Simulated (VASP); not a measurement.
Run report: Al, workfunction calculation (part 1 of 2)

- system: Al (slab, 11 atoms in the cell)
- method: Kohn-Sham DFT of a periodic cell, LDA, VASP PAW LDA potentials, recommended, no spin polarisation (VASP 6.6.1)

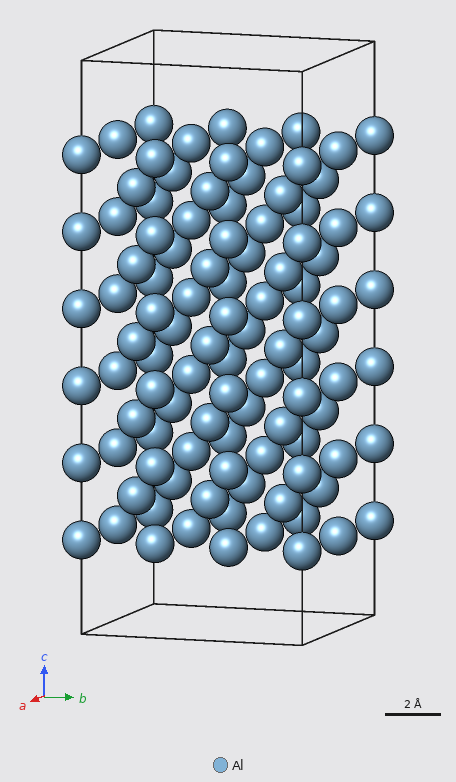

*The structure (spheres-only view of the 2 × 3 repeat of the cell, with the vacuum cut short, seen slightly off an axis).*

Summary

```tsv
quantity	value
outcome	converged
electrons treated	33
free energy	−44.2891 eV
Fermi energy of the self-consistent step	2.509 eV
gap on the k-point mesh	none (metallic)
largest force (length of the vector)	0.395 eV/Å
hardware	1 thread of AMD EPYC (Zen 3), 64 GiB of memory available, shared host
wall time	24 min
peak memory	0.47 GiB
```

INCAR
```
SYSTEM = Al
  PREC = Accurate
  ENCUT = 520
  EDIFF = 1E-7
  ISMEAR = 0
  SIGMA = 0.1
  LREAL = .False.
  LASPH = .True.
  NELM = 60
  ALGO = Normal
  ISIF = 2
  LWAVE = .False.
  LCHARG = .True.
  GGA = CA
  LELF = .True.
  LVHAR = .True.
  LVACPOTAV = .True.
```

KPOINTS
```
Automatic mesh
0
Gamma
  16 12 1
  0 0 0
```

POSCAR
```
Al
1.0
    4.0460000000      0.0000000000      0.0000000000
    0.0000000000      2.8609540367      0.0000000000
    0.0000000000      0.0000000000     28.3047701834
Al
11
Direct
    0.0000000000      0.0000000000      0.2473081376
    0.5000000000      0.5000000000      0.2978465101
    0.0000000000      0.0000000000      0.3483848826
    0.5000000000      0.5000000000      0.3989232551
    0.0000000000      0.0000000000      0.4494616275
    0.5000000000      0.5000000000      0.5000000000
    0.0000000000      0.0000000000      0.5505383725
    0.5000000000      0.5000000000      0.6010767449
    0.0000000000      0.0000000000      0.6516151174
    0.5000000000      0.5000000000      0.7021534899
    0.0000000000      0.0000000000      0.7526918624
```

Run as:
```bash
cat potpaw_LDA.64/Al/POTCAR > POTCAR
mpirun -np 1 vasp_std > vasp.out
```

OSZICAR
```
N       E                     dE             d eps       ncg     rms          rms(c)
DAV:   1     0.934276067763E+02    0.93428E+02   -0.10699E+04  2772   0.110E+03
DAV:   2    -0.386205384843E+02   -0.13205E+03   -0.12442E+03  3790   0.169E+02
DAV:   3    -0.455549307490E+02   -0.69344E+01   -0.66909E+01  3998   0.365E+01
DAV:   4    -0.458288946281E+02   -0.27396E+00   -0.27137E+00  4488   0.819E+00
DAV:   5    -0.458385772821E+02   -0.96827E-02   -0.96385E-02  4342   0.132E+00    0.491E+00
DAV:   6    -0.467337036007E+02   -0.89513E+00   -0.22346E+01  3394   0.179E+01    0.449E+00
DAV:   7    -0.443598257944E+02    0.23739E+01   -0.15088E+01  3520   0.170E+01    0.237E+00
DAV:   8    -0.443658457663E+02   -0.60200E-02   -0.26255E+00  3320   0.574E+00    0.956E-01
DAV:   9    -0.442941108880E+02    0.71735E-01   -0.27011E-01  3424   0.244E+00    0.430E-01
DAV:  10    -0.442909262127E+02    0.31847E-02   -0.39490E-02  3768   0.889E-01    0.330E-01
DAV:  11    -0.442892583531E+02    0.16679E-02   -0.38952E-03  3538   0.323E-01    0.151E-01
DAV:  12    -0.442882588898E+02    0.99946E-03   -0.27956E-03  3456   0.200E-01    0.819E-02
DAV:  13    -0.442881792421E+02    0.79648E-04   -0.11727E-03  3330   0.149E-01    0.583E-02
DAV:  14    -0.442884364922E+02   -0.25725E-03   -0.68823E-04  3426   0.103E-01    0.282E-02
DAV:  15    -0.442885969457E+02   -0.16045E-03   -0.38325E-04  3234   0.758E-02    0.237E-02
DAV:  16    -0.442887008281E+02   -0.10388E-03   -0.68915E-05  3352   0.359E-02    0.171E-02
DAV:  17    -0.442888776862E+02   -0.17686E-03   -0.54165E-05  3324   0.232E-02    0.895E-03
DAV:  18    -0.442889321947E+02   -0.54509E-04   -0.83349E-06  3462   0.128E-02    0.501E-03
DAV:  19    -0.442891068494E+02   -0.17465E-03   -0.20818E-05  3066   0.115E-02    0.762E-03
DAV:  20    -0.442891132330E+02   -0.63836E-05   -0.11844E-06  3324   0.425E-03    0.362E-03
DAV:  21    -0.442891346756E+02   -0.21443E-04   -0.20137E-06  2802   0.389E-03    0.162E-03
DAV:  22    -0.442891373972E+02   -0.27216E-05   -0.28338E-07  2812   0.196E-03    0.733E-04
DAV:  23    -0.442891388133E+02   -0.14161E-05   -0.17238E-07  2296   0.162E-03    0.213E-04
DAV:  24    -0.442891389954E+02   -0.18210E-06   -0.31556E-08  1998   0.912E-04    0.194E-04
DAV:  25    -0.442891390030E+02   -0.75648E-08   -0.64774E-09  1878   0.504E-04
   1 F= -.44289139E+02 E0= -.44277997E+02  d E =-.222835E-01
```

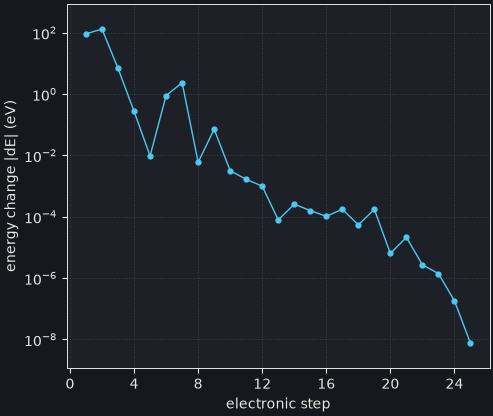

*Convergence of the self-consistent field: energy change |dE| against the electronic step.*

It takes 25 electronic steps. The density is held fixed in the first few steps, and dE rises again when its update begins.

Parts of OUTCAR
```
SYSTEM = Al
   PREC = Accurate
   ENCUT = 520
   EDIFF = 1E-7
   ISMEAR = 0
   LREAL = .False.
   LASPH = .True.
   NELM = 60
   ISIF = 2
   GGA = CA

 ion  position               nearest neighbor table
   1  0.000  0.000  0.247-   2 2.86   2 2.86   2 2.86   2 2.86   3 2.86
   2  0.500  0.500  0.298-   1 2.86   3 2.86   1 2.86   3 2.86   1 2.86   3 2.86   1 2.86   3 2.86
                             4 2.86
   3  0.000  0.000  0.348-   5 2.86   4 2.86   2 2.86   2 2.86   4 2.86   2 2.86   4 2.86   2 2.86
                             4 2.86   1 2.86
   4  0.500  0.500  0.399-   6 2.86   5 2.86   5 2.86   5 2.86   5 2.86   3 2.86   3 2.86   3 2.86
                             3 2.86   2 2.86
   5  0.000  0.000  0.449-   3 2.86   4 2.86   4 2.86   4 2.86   4 2.86   6 2.86   6 2.86   6 2.86
                             6 2.86   7 2.86
   6  0.500  0.500  0.500-   4 2.86   8 2.86   7 2.86   5 2.86   5 2.86   7 2.86   5 2.86   7 2.86
                             5 2.86   7 2.86
   7  0.000  0.000  0.551-   9 2.86   8 2.86   8 2.86   8 2.86   8 2.86   6 2.86   6 2.86   6 2.86
                             6 2.86   5 2.86
   8  0.500  0.500  0.601-   6 2.86   7 2.86   7 2.86   7 2.86   7 2.86   9 2.86   9 2.86   9 2.86
                             9 2.86  10 2.86
   9  0.000  0.000  0.652-   7 2.86   8 2.86  10 2.86   8 2.86  10 2.86   8 2.86  10 2.86   8 2.86
                            10 2.86  11 2.86
  10  0.500  0.500  0.702-   9 2.86  11 2.86   9 2.86  11 2.86   9 2.86  11 2.86   9 2.86  11 2.86
                             8 2.86
  11  0.000  0.000  0.753-  10 2.86  10 2.86  10 2.86  10 2.86   9 2.86

  LATTYP: Found a simple orthorhombic cell.
 ALAT       =     2.8609540367
 B/A-ratio  =     1.4142135624
 C/A-ratio  =     9.8934725341

  Lattice vectors:

 A1 = (   0.0000000000,  -2.8609540367,   0.0000000000)
 A2 = (   4.0460000000,   0.0000000000,   0.0000000000)
 A3 = (   0.0000000000,   0.0000000000,  28.3047701834)

Analysis of symmetry for initial positions (statically):
=====================================================================
 Subroutine PRICEL returns:
 Original cell was already a primitive cell.

 Routine SETGRP: Setting up the symmetry group for a
 simple orthorhombic supercell.

 Subroutine GETGRP returns: Found  8 space group operations
 (whereof  8 operations were pure point group operations)
 out of a pool of  8 trial point group operations.

The static configuration has the point symmetry D_2h.

Analysis of symmetry for dynamics (positions and initial velocities):
=====================================================================
 Subroutine PRICEL returns:
 Original cell was already a primitive cell.

 Routine SETGRP: Setting up the symmetry group for a
 simple orthorhombic supercell.

 Subroutine GETGRP returns: Found  8 space group operations
 (whereof  8 operations were pure point group operations)
 out of a pool of  8 trial point group operations.

The dynamic configuration has the point symmetry D_2h.

 Subroutine INISYM returns: Found  8 space group operations
 (whereof  8 operations are pure point group operations),
 and found     1 'primitive' translations

----------------------------------------------------------------------------------------

                                     Primitive cell

  volume of cell :     327.6396

  direct lattice vectors                    reciprocal lattice vectors
     4.046000000  0.000000000  0.000000000     0.247157687  0.000000000  0.000000000
     0.000000000  2.860954037  0.000000000     0.000000000  0.349533752  0.000000000
     0.000000000  0.000000000 28.304770183     0.000000000  0.000000000  0.035329734

  length of vectors
     4.046000000  2.860954037 28.304770183     0.247157687  0.349533752  0.035329734

  position of ions in fractional coordinates (direct lattice)
     0.000000000  0.000000000  0.247308138
     0.500000000  0.500000000  0.297846510
     0.000000000  0.000000000  0.348384883
     0.500000000  0.500000000  0.398923255
     0.000000000  0.000000000  0.449461627
     0.500000000  0.500000000  0.500000000
     0.000000000  0.000000000  0.550538373
     0.500000000  0.500000000  0.601076745
     0.000000000  0.000000000  0.651615117
     0.500000000  0.500000000  0.702153490
     0.000000000  0.000000000  0.752691862

  ion indices of the primitive-cell ions
   primitive index   ion index
                 1           1
                 2           2
                 3           3
                 4           4
                 5           5
                 6           6
                 7           7
                 8           8
                 9           9
                10          10
                11          11

----------------------------------------------------------------------------------------

 KPOINTS: Automatic mesh

Automatic generation of k-mesh.
 Grid dimensions read from file:
 generate k-points for:   16   12    1

 Generating k-lattice:

  Cartesian coordinates                     Fractional coordinates (reciprocal lattice)
     0.015447355  0.000000000  0.000000000     0.062500000  0.000000000  0.000000000
     0.000000000  0.029127813  0.000000000     0.000000000  0.083333333  0.000000000
     0.000000000  0.000000000  0.035329734     0.000000000  0.000000000  1.000000000

  Length of vectors
     0.015447355  0.029127813  0.035329734

  Shift w.r.t. Gamma in fractional coordinates (k-lattice)
     0.000000000  0.000000000  0.000000000

 Subroutine IBZKPT returns following result:
 ===========================================

 Found     63 irreducible k-points:

 Following reciprocal coordinates:
            Coordinates               Weight
  0.000000  0.000000  0.000000      1.000000
  0.062500  0.000000  0.000000      2.000000
  0.125000  0.000000  0.000000      2.000000
  0.187500  0.000000  0.000000      2.000000
  0.250000  0.000000  0.000000      2.000000
  0.312500  0.000000  0.000000      2.000000
  0.375000  0.000000  0.000000      2.000000
  0.437500  0.000000  0.000000      2.000000
  0.500000  0.000000  0.000000      1.000000
  0.000000  0.083333  0.000000      2.000000
  0.062500  0.083333  0.000000      4.000000
  0.125000  0.083333  0.000000      4.000000
  0.187500  0.083333  0.000000      4.000000
  0.250000  0.083333  0.000000      4.000000
  0.312500  0.083333  0.000000      4.000000
  0.375000  0.083333  0.000000      4.000000
  0.437500  0.083333  0.000000      4.000000
  0.500000  0.083333  0.000000      2.000000
  0.000000  0.166667  0.000000      2.000000
  0.062500  0.166667  0.000000      4.000000
  0.125000  0.166667  0.000000      4.000000
  0.187500  0.166667  0.000000      4.000000
  0.250000  0.166667  0.000000      4.000000
  0.312500  0.166667  0.000000      4.000000
 [... further k-points ...]
```
